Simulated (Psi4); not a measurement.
**GaH3 (SMILES [GaH3]) at wB97X-V/def2-TZVPPD**

What is the vertical electron affinity of GaH3 at wB97X-V/def2-TZVPPD? 

Program for the calculation: Psi4 1.11.

### 1 The system as given

GaH3: 4 atoms, total charge 0, spin state singlet. As SMILES, `[GaH3]`. The shape is that of a PBE0-D4/def2-TZVP optimisation.

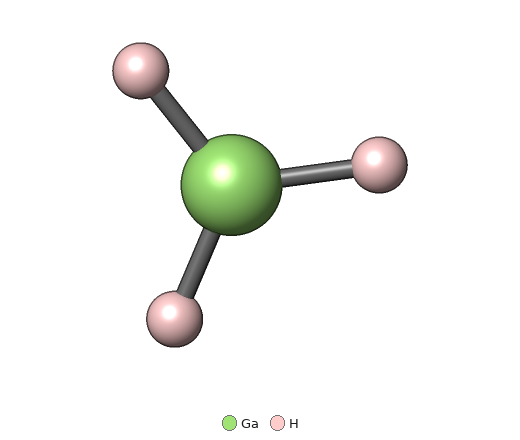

The structure, seen from a chosen angle (gallium green, hydrogen pink).

### 2 A single-point energy at wB97X-V/def2-TZVPPD

File gah3.py:

```python
import psi4

psi4.set_memory(2200000000)
psi4.set_num_threads(1)
psi4.core.set_output_file('run.log', False)

geom = psi4.geometry("""
0 1
Ga     0.013400    -0.014900    -0.004600
H      1.252400     0.343800     0.887700
H     -0.552100    -1.477800    -0.009700
H     -0.658400     1.088700    -0.893700
symmetry c1
""")

psi4.set_options({
    'basis': 'def2-TZVPPD',
    'reference': 'rks',
    'puream': True,
    'e_convergence': 1e-09,
    'd_convergence': 1e-08,
    'scf_type': 'pk',
    'dft_radial_points': 99,
    'dft_spherical_points': 590,
})

result, w = psi4.energy("wb97x-v", return_wfn=True)
print('E =', round(result, 9))
```

The run is started by

```bash
python gah3.py
```

run.log:

```text
=> Loading Basis Set <=

    Name: DEF2-TZVPPD
    Role: ORBITAL
    Keyword: BASIS

         ---------------------------------------------------------
                                   SCF
                              RKS Reference
                        1 Threads,   2098 MiB Core
         ---------------------------------------------------------

  ==> Geometry <==

    Molecular point group: c1
    Full point group: C1

    Geometry (in Angstrom), charge = 0, multiplicity = 1:

       Center              X                  Y                   Z               Mass
    ------------   -----------------  -----------------  -----------------  -----------------
         GA          -0.000023812720     0.000008404489     0.000026614217    68.925573500000
         H            1.238976187280     0.358708404489     0.892326614217     1.007825032230
         H           -0.565523812720    -1.462891595511    -0.005073385783     1.007825032230
         H           -0.671823812720     1.103608404489    -0.889073385783     1.007825032230

  Running in c1 symmetry.

  Rotational constants: A =      4.53335  B =      4.53309  C =      2.26661 [cm^-1]
  Rotational constants: A = 135906.45344  B = 135898.64237  C =  67951.31415 [MHz]
  Nuclear repulsion =   31.962558411197463

  Charge       = 0
  Multiplicity = 1
  Electrons    = 34
  Nalpha       = 17
  Nbeta        = 17

  ==> Algorithm <==

  SCF Algorithm Type is PK.
  DIIS enabled.
  MOM disabled.
  Fractional occupation disabled.
  Guess Type is SAD.
  Energy threshold   = 1.00e-09
  Density threshold  = 1.00e-08
  Integral threshold = 1.00e-12

  ==> Primary Basis <==

  Basis Set: DEF2-TZVPPD
    Blend: DEF2-TZVPPD
    Number of shells: 39
    Number of basis functions: 105
    Number of Cartesian functions: 116
    Spherical Harmonics?: true
    Max angular momentum: 3

  ==> DFT Potential <==

   => LibXC <=

    Version 7.1.2

   => Composite Functional: WB97X-V <=

    wB97X-V Hyb-GGA Exchange-Correlation Functional

    Deriv               =              1
    GGA                 =           TRUE
    Meta                =          FALSE

    Exchange Hybrid     =           TRUE
    MP2 Hybrid          =          FALSE

   => Exchange-Correlation Functionals <=

    1.0000   wB97X-V range-separated functional

   => Exact (HF) Exchange <=

    0.8330            HF,LR [omega = 0.3000]
    0.1670               HF

   => LibXC Density Thresholds  <==

    XC_HYB_GGA_XC_WB97X_V:  1.00E-14

   => VV10 Non-Local Parameters <=

    VV10 B              =     6.0000E+00
    VV10 C              =     1.0000E-02

   => Molecular Quadrature <=

    Radial Scheme          =       TREUTLER
    Pruning Scheme         =           NONE
    Nuclear Scheme         =       TREUTLER

    Blocking Scheme        =         OCTREE
    BS radius alpha        =              1
    Pruning alpha          =              1
    Radial Points          =             99
    Spherical Points       =            590
    Total Points           =         226009
    Total Blocks           =           1695
    Max Points             =            256
    Max Functions          =            105
    Weights Tolerance      =       1.00E-15

  ==> Integral Setup <==

  Using in-core PK algorithm.
   Calculation information:
      Number of atoms:                   4
      Number of AO shells:              39
      Number of primitives:             67
      Number of atomic orbitals:       116
      Number of basis functions:       105

      Integral cutoff                 1.00e-12
      Number of threads:                 1

  Performing in-core PK
  Using 46462185 doubles for integral storage.
  We computed 304291 shell quartets total.
  Whereas there are 304590 unique shell quartets.

  Computing range-separated integrals for PK
  We computed 304291 wK shell quartets total.
  Whereas there are 304590 wK unique shell quartets.

  ==> DiskJK: Disk-Based J/K Matrices <==

    J tasked:                  Yes
    K tasked:                  Yes
    wK tasked:                 Yes
    Omega:               3.000E-01
    Memory [MiB]:              965
    Schwarz Cutoff:          1E-12

  Cached 100.0% of DFT collocation blocks in 0.594 [GiB].

  Minimum eigenvalue in the overlap matrix is 3.8556173688E-04.
  Reciprocal condition number of the overlap matrix is 6.4215349991E-05.
    Using symmetric orthogonalization.

  ==> Pre-Iterations <==

  SCF Guess: Superposition of Atomic Densities via on-the-fly atomic UHF (no occupation information).

   -------------------------
    Irrep   Nso     Nmo
   -------------------------
     A        105     105
   -------------------------
    Total     105     105
   -------------------------

  ==> Iterations <==

                        Total Energy        Delta E     RMS |[F,P]|

   @RKS iter SAD: -1922.81459393575460   -1.92281e+03   0.00000e+00
   @RKS iter   1: -1924.45935665581806   -1.64476e+00   3.13730e-02 DIIS/ADIIS
   @RKS iter   2: -1873.73541786264991    5.07239e+01   9.81140e-02 DIIS/ADIIS
   @RKS iter   3: -1924.66913127275552   -5.09337e+01   3.50263e-02 DIIS/ADIIS
   @RKS iter   4: -1926.43461258713978   -1.76548e+00   2.11447e-03 DIIS/ADIIS
   @RKS iter   5: -1926.44353301469846   -8.92043e-03   1.19765e-04 DIIS/ADIIS
   @RKS iter   6: -1926.44366388887738   -1.30874e-04   2.69159e-05 DIIS
   @RKS iter   7: -1926.44366845600007   -4.56712e-06   5.35189e-06 DIIS
   @RKS iter   8: -1926.44366862577476   -1.69775e-07   4.45105e-07 DIIS
   @RKS iter   9: -1926.44366862836569   -2.59092e-09   4.20735e-08 DIIS
   @RKS iter  10: -1926.44366862839729   -3.16049e-11   3.44451e-09 DIIS
  Energy and wave function converged.

  ==> Post-Iterations <==

   Electrons on quadrature grid:
      Ntotal   =   33.9999998462 ; deviation = -1.538e-07

    Orbital Energies [Eh]
    ---------------------

    Doubly Occupied:

       1A   -372.398058     2A    -45.961643     3A    -40.707676
       4A    -40.702652     5A    -40.702652     6A     -5.605797
       7A     -3.898321     8A     -3.884376     9A     -3.884376
      10A     -0.953241    11A     -0.946996    12A     -0.946995
      13A     -0.940302    14A     -0.940301    15A     -0.570593
      16A     -0.405083    17A     -0.405074

    Virtual:

      18A      0.005075    19A      0.057225    20A      0.097389
      21A      0.103999    22A      0.104005    23A      0.120250
      24A      0.120252    25A      0.153148    26A      0.153150
      27A      0.181753    28A      0.233256    29A      0.233267
      30A      0.263303    31A      0.295017    32A      0.295018
      33A      0.295572    34A      0.303909    35A      0.343112
      36A      0.343125    37A      0.358687    38A      0.390701
      39A      0.390707    40A      0.400873    41A      0.476948
      42A      0.477828    43A      0.477842    44A      0.576378
      45A      0.576384    46A      0.673488    47A      0.705385
      48A      0.705394    49A      0.886725    50A      0.901599
      51A      0.901601    52A      0.971717    53A      1.000560
      54A      1.000567    55A      1.070336    56A      1.073678
      57A      1.073689    58A      1.163528    59A      1.163539
      60A      1.256402    61A      1.256419    62A      1.293657
      63A      1.325998    64A      1.343214    65A      1.343230
      66A      1.477304    67A      1.638524    68A      1.675553
      69A      1.675588    70A      2.452043    71A      2.466194
      72A      2.466197    73A      2.538505    74A      2.538511
      75A      2.890889    76A      2.911517    77A      2.911531
      78A      3.262396    79A      3.292758    80A      3.365278
      81A      3.365287    82A      3.423860    83A      3.423872
      84A      3.441406    85A      3.623605    86A      3.623631
      87A      3.650152    88A      3.739768    89A      3.739785
      90A      3.895609    91A      3.912333    92A      3.947864
      93A      3.947910    94A      4.012946    95A      4.012990
      96A      4.079248    97A      4.123242    98A      4.123254
      99A      4.171264   100A      4.171288   101A      4.442910
     102A      4.532618   103A      4.765701   104A      4.765758
     105A      6.031820

    Final Occupation by Irrep:
              A
    DOCC [    17 ]
    NA   [    17 ]
    NB   [    17 ]

  @RKS Final Energy: -1926.44366862839729

   => Energetics <=

    Nuclear Repulsion Energy =             31.9625584111974632
    One-Electron Energy =               -2748.9766511554244062
    Two-Electron Energy =                 849.4899130797128919
    DFT Exchange-Correlation Energy =     -59.0628232546569407
    Empirical Dispersion Energy =           0.0000000000000000
    VV10 Nonlocal Energy =                  0.1433342907737558
    Total Energy =                      -1926.4436686283972904

Computation Completed

Properties will be evaluated at   0.000000,   0.000000,   0.000000 [a0]

Properties computed using the SCF density matrix

 Multipole Moments:

 ------------------------------------------------------------------------------------
     Multipole            Electronic (a.u.)      Nuclear  (a.u.)        Total (a.u.)
 ------------------------------------------------------------------------------------

 L = 1.  Multiply by 2.5417464519 to convert [e a0] to [Debye]
 Dipole X            :         -0.0024931            0.0016826           -0.0008105
 Dipole Y            :          0.0008818           -0.0005938            0.0002880
 Dipole Z            :          0.0027486           -0.0018805            0.0008681
 Magnitude           :                                                    0.0012221

 ------------------------------------------------------------------------------------

	total time  =         30 seconds =       0.50 minutes
```

The script printed:

```text
E = -1926.443668628
```

Wall time 32 s (1 thread of Intel Xeon Platinum 8488C (Sapphire Rapids), shared host); peak memory 1.2 GiB.

(Part 1 of 2 ends here.)
